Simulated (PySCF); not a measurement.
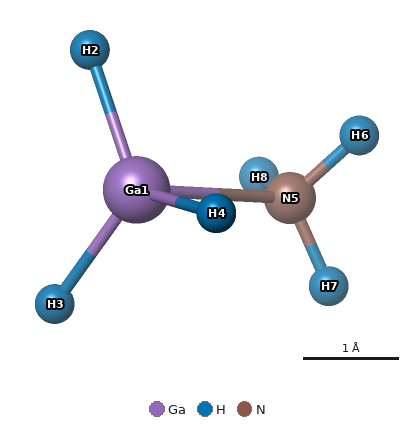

**Figure 1.** The structure (ball-and-stick view, seen at a tilt; atoms are numbered from 1 in the order of the input). Sticks mark near contacts. Bond lengths as drawn: Ga–H 1.58 Å, Ga–N 2.15 Å and H–N 1.01 Å.

## Excited-state calculation, with input and output: GaNH6

System: GaNH6.
Method: TDDFT CAM-B3LYP/def2-TZVPD, vertical, gas phase, core orbitals frozen in the response (PySCF 2.14.0).

The geometry comes from this level: PBE0-D3(BJ)/def2-TZVPD.

### The input
```
{"job": {"kind": "uv", "xc": "CAM-B3LYP", "basis": "def2-TZVPD", "nstates": 6, "ntriplets": 2}, "charge": 0, "multiplicity": 1, "parts": [{"atoms": "0-3", "charge": 0, "multiplicity": 1}, {"atoms": "4-7", "charge": 0, "multiplicity": 1}]}
Ga    -0.113139    -0.136934     0.426477
H     -0.277574    -1.709869     0.377989
H     -0.583599     0.698594    -0.832057
H      1.049847     0.459441     1.318562
N     -1.763453     0.308326     1.729674
H     -1.607112    -0.078253     2.653522
H     -1.887296     1.309908     1.823861
H     -2.625112    -0.082781     1.366289
```

The first line tells a small driver script what to run in PySCF; the rest is the geometry in Å.

Run on 1 CPU thread, shared host.

Command:
```bash
OMP_NUM_THREADS=1 python <driver script> task.json out
```

### What the program printed
```
coarse grid: 27368 points
cycle   1  E = -1983.2832647769  dE = -6.614e-01  |g| = 6.987e-01  |ddm| = 1.923e+00
cycle   2  E = -1983.2805143628  dE =  2.750e-03  |g| = 8.134e-01  |ddm| = 8.193e-01
cycle   3  E = -1983.3294975747  dE = -4.898e-02  |g| = 3.173e-02  |ddm| = 4.270e-01
cycle   4  E = -1983.3296815131  dE = -1.839e-04  |g| = 6.654e-03  |ddm| = 3.484e-02
cycle   5  E = -1983.3296914866  dE = -9.973e-06  |g| = 3.334e-03  |ddm| = 1.001e-02
cycle   6  E = -1983.3296935790  dE = -2.092e-06  |g| = 8.832e-04  |ddm| = 2.446e-03
final grid: 56520 points
cycle   7  E = -1983.3296758176  dE = -2.552e-08  |g| = 9.578e-04  |ddm| = 2.417e-03
cycle   8  E = -1983.3296757656  dE =  5.205e-08  |g| = 1.101e-03  |ddm| = 8.718e-04
cycle   9  E = -1983.3296759878  dE = -2.222e-07  |g| = 3.572e-05  |ddm| = 4.695e-04
cycle  10  E = -1983.3296759879  dE = -1.628e-10  |g| = 1.459e-05  |ddm| = 3.588e-05
converged SCF energy = -1983.3296759879

Static polarisability (au): isotropic 47.888, principal 47.861 47.898 47.905

Singlet excitations
state   eV       nm        f      main configurations
  1   6.1247    202.4   0.01626   H->L 0.92
  2   6.1284    202.3   0.01627   H-1->L 0.92
  3   7.3573    168.5   0.09409   H->L+1 0.90
  4   7.3609    168.4   0.09418   H-1->L+1 0.90
  5   7.7461    160.1   0.00043   H->L+3 0.33, H-1->L+2 0.32, H->L+6 0.15
  6   7.8406    158.1   0.19704   H-2->L 0.92

Triplet excitations (Tamm-Dancoff, eV): 5.8817 5.8853

== part 1 alone, relaxed ==
coarse grid: 14832 points
cycle   1  E = -1926.6979049650  dE = -6.801e-01  |g| = 7.014e-01  |ddm| = 1.331e+00
cycle   2  E = -1926.6845603406  dE =  1.334e-02  |g| = 8.598e-01  |ddm| = 7.421e-01
cycle   3  E = -1926.7377233583  dE = -5.316e-02  |g| = 1.045e-02  |ddm| = 3.926e-01
cycle   4  E = -1926.7377843118  dE = -6.095e-05  |g| = 5.300e-03  |ddm| = 3.274e-02
cycle   5  E = -1926.7377897037  dE = -5.392e-06  |g| = 7.051e-04  |ddm| = 7.762e-03
final grid: 29408 points
cycle   6  E = -1926.7377819545  dE = -1.761e-08  |g| = 9.027e-04  |ddm| = 1.151e-03
cycle   7  E = -1926.7377819182  dE =  3.629e-08  |g| = 1.177e-03  |ddm| = 8.855e-04
cycle   8  E = -1926.7377820146  dE = -9.637e-08  |g| = 9.721e-06  |ddm| = 5.122e-04
cycle   9  E = -1926.7377820147  dE = -9.823e-11  |g| = 3.031e-06  |ddm| = 2.538e-05
converged SCF energy = -1926.7377820147

Static polarisability (au): isotropic 33.137, principal 25.815 36.797 36.800

Singlet excitations
state   eV       nm        f      main configurations
  1   5.2129    237.8   0.00000   H->L 0.99
  2   5.2138    237.8   0.00000   H-1->L 0.99
  3   8.0162    154.7   0.22084   H->L+1 0.93
  4   8.0172    154.6   0.22093   H-1->L+1 0.93
  5   8.5789    144.5   0.00000   H->L+4 0.48, H-1->L+3 0.48
  6   8.8399    140.3   0.00228   H->L+2 0.74, H->L+3 0.09, H-1->L+4 0.09

Triplet excitations (Tamm-Dancoff, eV): 4.7258 4.7267

== part 2 alone, relaxed ==
coarse grid: 2928 points
cycle   1  E = -56.5323839753  dE = -1.090e-01  |g| = 3.496e-01  |ddm| = 1.099e+00
cycle   2  E = -56.5291417217  dE =  3.242e-03  |g| = 3.956e-01  |ddm| = 3.650e-01
cycle   3  E = -56.5601301844  dE = -3.099e-02  |g| = 1.893e-02  |ddm| = 1.719e-01
cycle   4  E = -56.5601967921  dE = -6.661e-05  |g| = 3.792e-03  |ddm| = 1.416e-02
cycle   5  E = -56.5602006823  dE = -3.890e-06  |g| = 5.480e-04  |ddm| = 5.404e-03
final grid: 27112 points
cycle   6  E = -56.5566874708  dE = -8.063e-06  |g| = 3.131e-03  |ddm| = 1.152e-02
cycle   7  E = -56.5566869652  dE =  5.056e-07  |g| = 3.563e-03  |ddm| = 2.793e-03
cycle   8  E = -56.5566893541  dE = -2.389e-06  |g| = 7.571e-05  |ddm| = 1.514e-03
cycle   9  E = -56.5566893563  dE = -2.181e-09  |g| = 2.383e-05  |ddm| = 1.210e-04
cycle  10  E = -56.5566893565  dE = -2.199e-10  |g| = 4.352e-06  |ddm| = 3.035e-05
converged SCF energy = -56.5566893565

Static polarisability (au): isotropic 13.947, principal 13.549 13.549 14.741

Singlet excitations
state   eV       nm        f      main configurations
  1   6.4670    191.7   0.07895   H->L 0.98
  2   8.6398    143.5   0.01272   H->L+2 0.55, H->L+1 0.42
  3   8.6398    143.5   0.01272   H->L+1 0.55, H->L+2 0.42
  4  10.0720    123.1   0.00293   H->L+4 0.61, H->L+5 0.36
  5  10.0721    123.1   0.00293   H->L+5 0.61, H->L+4 0.36
  6  10.3678    119.6   0.00046   H->L+3 0.95

Triplet excitations (Tamm-Dancoff, eV): 6.1028 8.3141
```

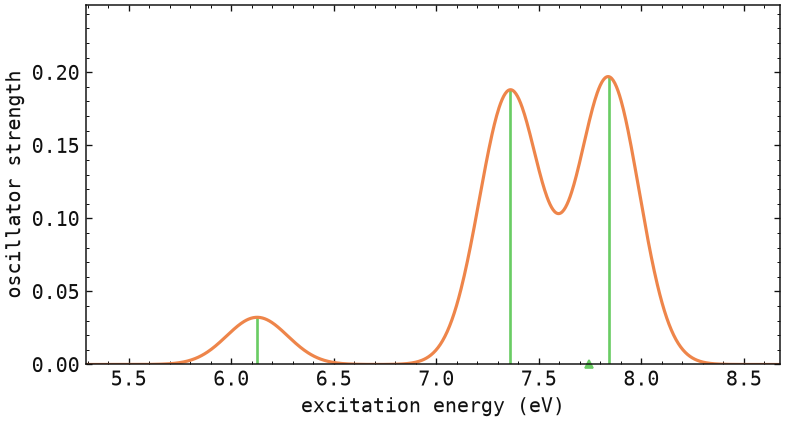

**Figure 2.** Computed excitations as sticks (degenerate states added up, dark ones marked on the axis), with a Gaussian envelope of 0.35 eV full width at half maximum, scaled to the tallest. Of the 6 states the lowest lies at 6.13 eV (f = 0.016); the strongest line is at 7.84 eV, or 158 nm (f = 0.197).

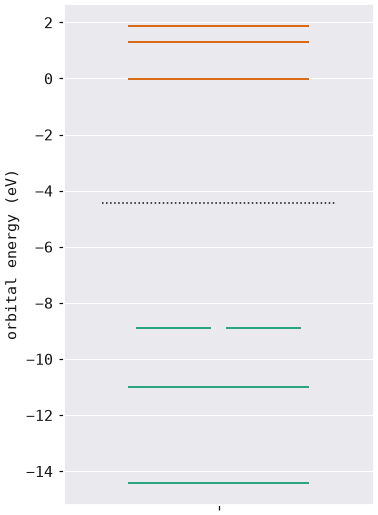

**Figure 3.** Orbital energies near the frontier; the dotted line parts filled from empty levels, and levels within 0.02 eV of each other stand side by side. Highest filled −8.89 eV, lowest empty −0.01 eV, 8.88 eV apart.

### Results in brief

| quantity | value |
| --- | --- |
| outcome | converged |
| total energy | −1983.329676 hartree |
| HOMO | −8.89 eV |
| LUMO | −0.01 eV |
| dipole moment | 4.98 D |
| mean polarisability | 47.89 a.u. |
| lowest singlet excitation | 6.12 eV |
| wall time | 18 s |
| peak memory | 0.72 GiB |

### Remarks

Spin–orbit coupling is left out, which matters for the heavy atoms.

Hardware used: one thread of Arm Neoverse N1. The machine was shared with other jobs.
